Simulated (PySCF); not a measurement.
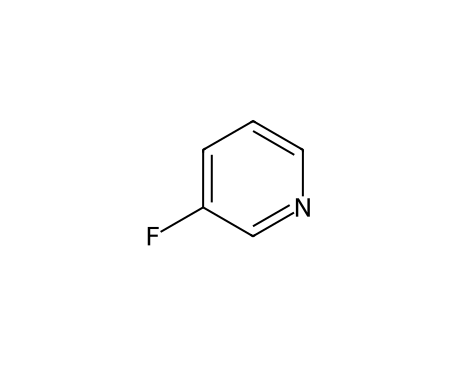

2D structure.

Transcribe the drawing into SMILES.

Answer. Fc1cccnc1

What is the molecular formula?

Answer. C5H4FN.

An optimisation with GFN2-xTB gave a structure of which point group?

Answer. Cs.

More results for the same structure follow; atom numbers are the same in all pictures, views and colours differ. Computed geometry: GFN2-xTB optimisation. No frequency run is at hand to confirm it as a minimum.

## Geometry

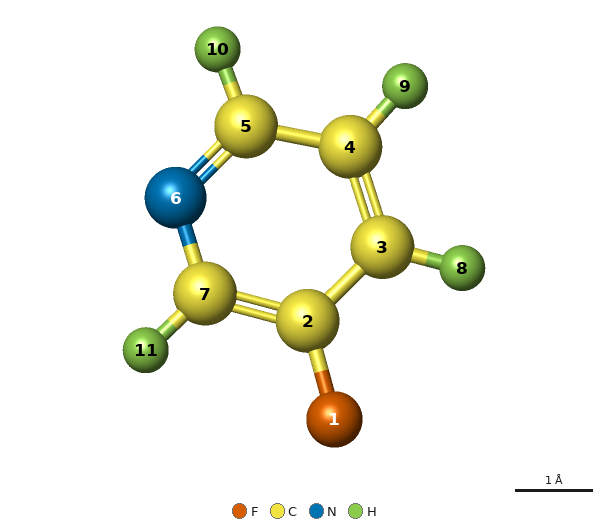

The atoms are numbered. No frequency run is at hand to confirm it as a minimum.

Which atoms are bonded, and how long are the bonds?

```csv
bond,length (Å),order
F1–C2,1.346,single
C2–C3,1.385,aromatic
C2–C7,1.387,aromatic
C3–C4,1.385,aromatic
C3–H8,1.079,single
C4–C5,1.388,aromatic
C4–H9,1.079,single
C5–N6,1.322,aromatic
C5–H10,1.081,single
N6–C7,1.320,aromatic
C7–H11,1.081,single
```

## Ring current

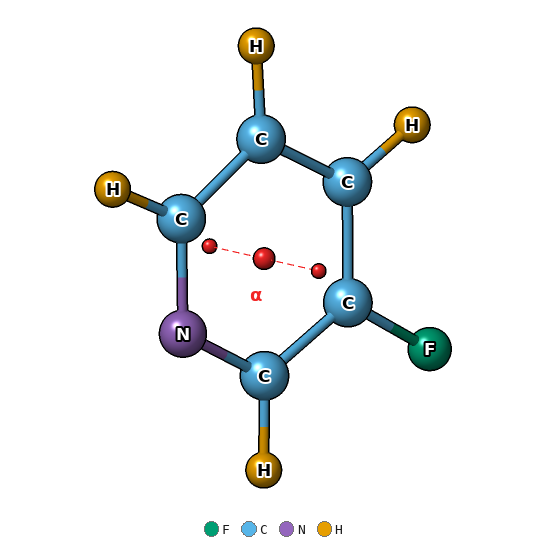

The small points mark where nucleus-independent chemical shifts (NICS) were computed: at the centre of each lettered ring and 1 Å above and below it. No frequency run is at hand to confirm it as a minimum. Properties computed with GIAO PBE0/pcSseg-1 NMR shielding, non-relativistic, gas phase (PySCF 2.14.0).

Give NICS(0), NICS(1) and the out-of-plane component NICS(1)zz for each ring (means of the two sides).

```
ring  members  NICS(0)  NICS(1)  NICS(1)zz
   α      C5N     −9.1    −11.4      −28.8
```

Values in ppm.

What do the values say about the ring currents?

Answer. Ring α: diatropic, as in an aromatic ring. NICS is one index among several.

## Dipole moment

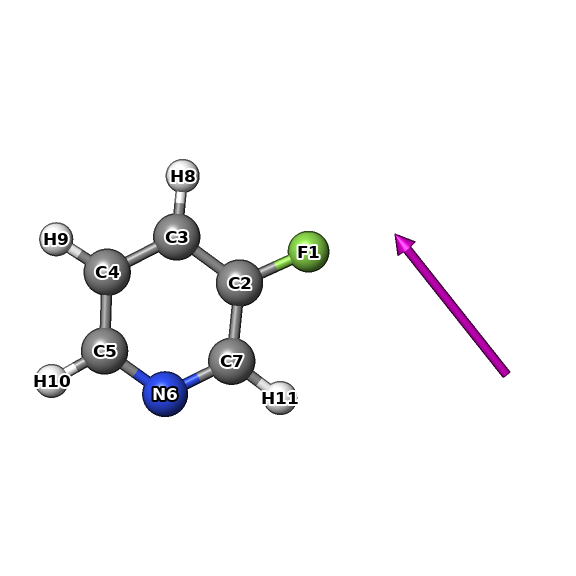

The arrow beside the molecule shows the direction of the dipole moment, from the negative to the positive end (its length means nothing). No frequency run is at hand to confirm it as a minimum. Properties computed with PBE0/def2-SVPD, gas phase (PySCF 2.14.0).

Estimate the dipole moment.

Answer. 2.04 D; it points from the side of H11 to the side of H9 (the outermost atoms at the two ends).

## Quadrupole coupling

No frequency run is at hand to confirm it as a minimum. Electric field gradients from the ground-state density, PBE0/pcSseg-1 (PySCF 2.14.0), non-relativistic apart from any core potentials.

Give the largest field-gradient component, the quadrupole coupling constant and the asymmetry for 14N at N6 (Q = 20.44 mb), 2H at H8 (Q = 2.86 mb), 2H at H9 (Q = 2.86 mb), 2H at H10 (Q = 2.86 mb), 2H at H11 (Q = 2.86 mb).

```tsv
atom	V_zz (a.u.)	e²qQ/h (MHz)	η
N6	−1.165	−5.59	0.39
H8	0.327	0.219	0.05
H9	0.328	0.221	0.06
H10	0.321	0.216	0.06
H11	0.321	0.216	0.06
```

## NMR shielding

The questions are on isotropic NMR shieldings of the C atoms. No frequency run is at hand to confirm it as a minimum. Level of theory: GIAO PBE0/pcSseg-1 NMR shielding, non-relativistic, gas phase (PySCF 2.14.0).

Give the isotropic NMR shieldings of the C atoms atom by atom.

```json
{"atom": "C2", "σ (ppm)": "17.6"}
{"atom": "C3", "σ (ppm)": "58.3"}
{"atom": "C4", "σ (ppm)": "57.6"}
{"atom": "C5", "σ (ppm)": "35.8"}
{"atom": "C7", "σ (ppm)": "42.4"}
```

Wall time of the runs with 11 atoms in the input: PBE0/pcSseg-1 NMR shielding, 21 s; TDDFT PBE0/def2-SVPD, 25 s. They ran on one thread of Intel Xeon Platinum 8259CL. The times give a sense of scale, and aren't a controlled comparison. The hosts were shared with other jobs.
